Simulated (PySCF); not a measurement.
# B2PLYP/SBKJC (core potential) run of H2Se (hydrogen selenide)

Aim: the vertical ionisation energy of H2Se (hydrogen selenide) at B2PLYP/SBKJC (core potential), from 2 runs. 

Program for the calculation: PySCF 2.14.0.

**1. The structure to begin with**

H2Se: 3 atoms, total charge 0, spin state singlet. As SMILES, `[SeH2]`. The coordinates come from a PBE0-D4/def2-TZVP relaxation.

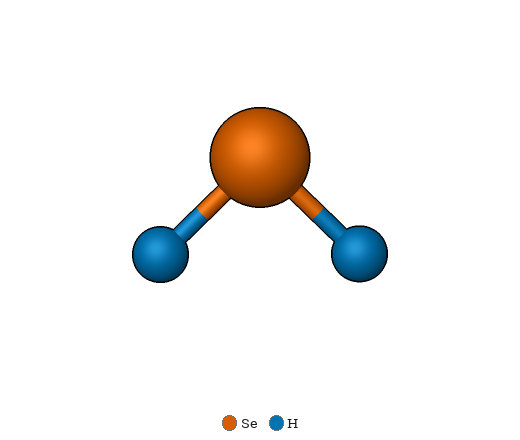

Viewed from a chosen angle; selenium orange, hydrogen blue.

**2. A single-point energy at B2PLYP/SBKJC (core potential)**

The input, run.py:

```python
from pyscf import gto, dft, mp

mol = gto.M(
    atom='''
Se   0.560660  -0.274700   0.280190
H    0.045430   1.091880   0.143880
H   -0.606090  -0.817190  -0.424060
''',
    charge=0,
    ecp={'Se': 'sbkjc'},
    basis='sbkjc',
    max_memory=1860,
    verbose=3,
)

ks = dft.RKS(mol)
ks.xc = '0.53*HF + 0.47*B88, 0.73*LYP'
ks.grids.level = 5
ks.conv_tol = 1e-10
ks.kernel()
if not ks.converged:
    ks = ks.newton().run(ks.mo_coeff, ks.mo_occ)

pt = mp.MP2(ks).run()
e_final = ks.e_tot + 0.27 * pt.e_corr
print('PT2 part  %.8f' % (0.27 * pt.e_corr))
print('E(%s) = %.9f' % ('B2PLYP', e_final))
```

Started as:

```console
$ OMP_NUM_THREADS=1 python run.py
```

Log:

```text
converged SCF energy = -10.4166607709097
E(RMP2) = -10.4728312561121  E_corr = -0.0561704852023874
E(SCS-RMP2) = -10.4800144085595  E_corr = -0.0633536376497656
PT2 part  -0.01516603
E(B2PLYP) = -10.431826802
```

It took 0.84 s on 1 thread of AMD EPYC 9R45 (Zen 5), shared host; peak memory 0.16 GiB.

**3. The doublet cation, same level**

The input, start.xyz:

```xyz
3
H2Se
Se     0.560660    -0.274700     0.280190
H      0.045430     1.091880     0.143880
H     -0.606090    -0.817190    -0.424060
```

The input, job.py:

```python
from pyscf import gto, dft, mp

mol = gto.M(
    atom='start.xyz',
    ecp={'Se': 'sbkjc'},
    verbose=3,
    basis='sbkjc',
    charge=1,
    spin=1,
    max_memory=1860,
)

ks = dft.UKS(mol)
ks.xc = '0.53*HF + 0.47*B88, 0.73*LYP'
ks.grids.level = 5
ks.conv_tol = 1e-10
ks.kernel()
if not ks.converged:
    ks = ks.newton().run(ks.mo_coeff, ks.mo_occ)

pt = mp.MP2(ks).run()
e_tot = ks.e_tot + 0.27 * pt.e_corr
print('PT2 part  %.8f' % (0.27 * pt.e_corr))
print('E = %.10f Eh' % e_tot)
```

Started as:

```console
$ OMP_NUM_THREADS=1 python job.py
```

Log:

```text
converged SCF energy = -10.0652868637879  <S^2> = 0.7537672  2S+1 = 2.0037637
E(UMP2) = -10.1121962734638  E_corr = -0.046909409675878
E(SCS-UMP2) = -10.1195536996971  E_corr = -0.0542668359091688
PT2 part  -0.01266554
E = -10.0779524044 Eh
```

Run time: 1.3 s. Hardware: 1 thread of AMD EPYC 9R45 (Zen 5), shared host; peak memory 0.16 GiB.

**4. What came out**

Level: B2PLYP/SBKJC (core potential).

```
                                                                quantity         value
                                              singlet H2Se: total energy  -10.43183 Eh
                                             singlet H2Se: dipole moment        1.73 D
                         singlet H2Se: HOMO energy (SCF part's orbitals)      -8.10 eV
                         singlet H2Se: LUMO energy (SCF part's orbitals)       1.83 eV
                       singlet H2Se: HOMO–LUMO gap (SCF part's orbitals)       9.93 eV
                                            doublet cation: total energy  -10.07795 Eh
doublet cation: HOMO energy (SCF part's orbitals) (highest over α and β)     -18.29 eV
 doublet cation: LUMO energy (SCF part's orbitals) (lowest over α and β)     -11.04 eV
                                                    doublet cation: ⟨S²⟩         0.754
                      vertical ionisation energy (to the doublet cation)      9.629 eV
```

Removing an electron at fixed nuclei costs 9.63 eV (929 kJ/mol). −ε(HOMO) before ionisation, 8.10 eV, is 1.53 eV below this ionisation energy.
